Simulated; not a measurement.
**C2F2O (charge −1, doublet): density, localisation and related maps**

```xyz
5

C     0.1636   -0.5314   -0.0320
C    -0.3551    0.0108   -1.2764
F    -0.1332    0.2333    1.2056
F    -1.0619    1.2135   -0.9841
O     0.8242   -1.5508    0.1420
```

Geometry: BLYP-D3(BJ)/def2-SVPD.

These are results of isolated molecule in a Gaussian basis; Kohn-Sham density functional theory, functional PBE0, not measurements.

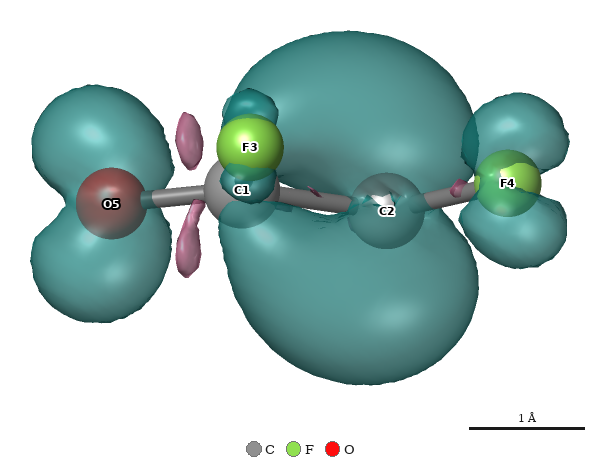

Figure 1. Isosurfaces of the spin density (α minus β) at +0.02 (teal) and −0.02 e/Å³ (pink), seen from one side.

### Which atoms carry the spin?

The unpaired spin (1 electron) lies mostly on C2 (about 0.5), O5 (about 0.2), C1 (about 0.2) and F4 (about 0.1), in electrons by Hirshfeld's partition.

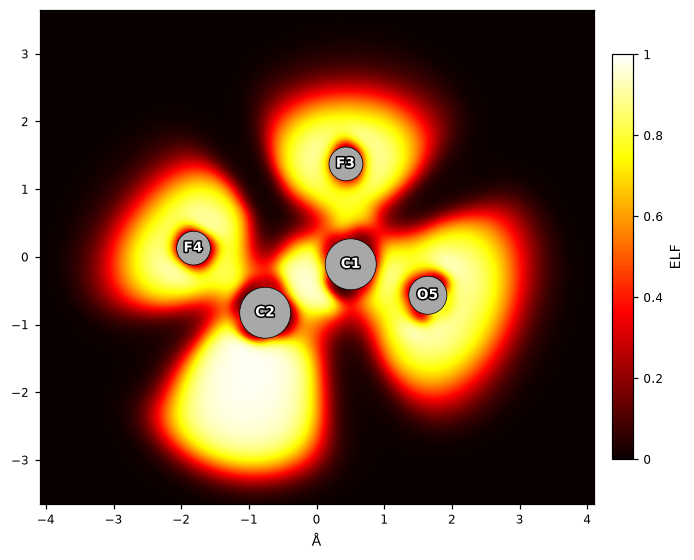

Figure 2. Electron localisation function on the molecular plane. Grey discs cover the atomic cores.

### Interpret the plot.

The plane passes through C, F and O nuclei. C–O (1.23 Å): the ELF peaks at about 0.85 between the atoms (a short, multiple covalent bond). C–F (1.43 Å): the ELF peaks at about 0.80 between the atoms: a shared but strongly polarised pair. C–C (1.45 Å): the ELF peaks at about 0.95 between the atoms; a covalent bond. C–F (1.48 Å): the ELF peaks at about 0.80 between the atoms, as expected for a polar covalent bond. The ELF also peaks beside C2, O5, F4 and F3, away from the bonds: non-bonding electrons, paired or unpaired.

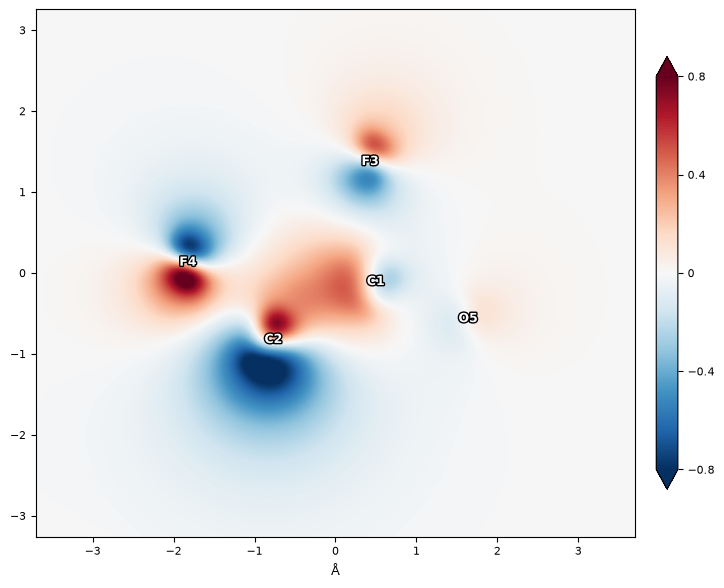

Figure 3. The HOMO−1 (α) on the molecular plane (values in Å⁻³ᐟ²; the overall sign is arbitrary).

### Where does this orbital lie, and at what energy?

By Hirshfeld shares it lies mainly on C2 (about 70 %), F4 (about 15 %) and C1 (about 10 %); it is symmetric in the molecular plane (an in-plane orbital: σ, lone-pair or in-plane π type). Its energy is −1.60 eV.

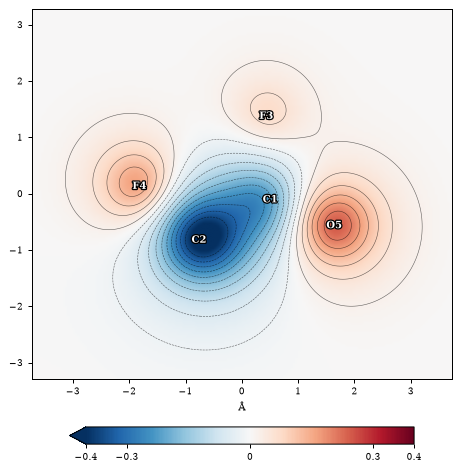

Figure 4. The HOMO (α) on a plane 0.8 Å above the molecular plane (values in Å⁻³ᐟ²; the overall sign is arbitrary).

### What is the character of this orbital?

By Hirshfeld shares it lies mainly on C2 (about 50 %), C1 (about 20 %), O5 (about 20 %) and F4 (about 10 %); it changes sign across the molecular plane (π type); π-bonding across C1–C2; π-antibonding (a node) across C1–O5. Its energy is −1.05 eV.

The run behind this (5 atoms in its input) needed 7.2 s of wall time on 2 threads of Arm Neoverse V1. The command was `dft run input.yaml --threads 2 --pin off --max-ram 4350MiB --events-out events.jsonl --progress --plain --runs-dir runs`. The host was shared with other jobs. The program was a development build.
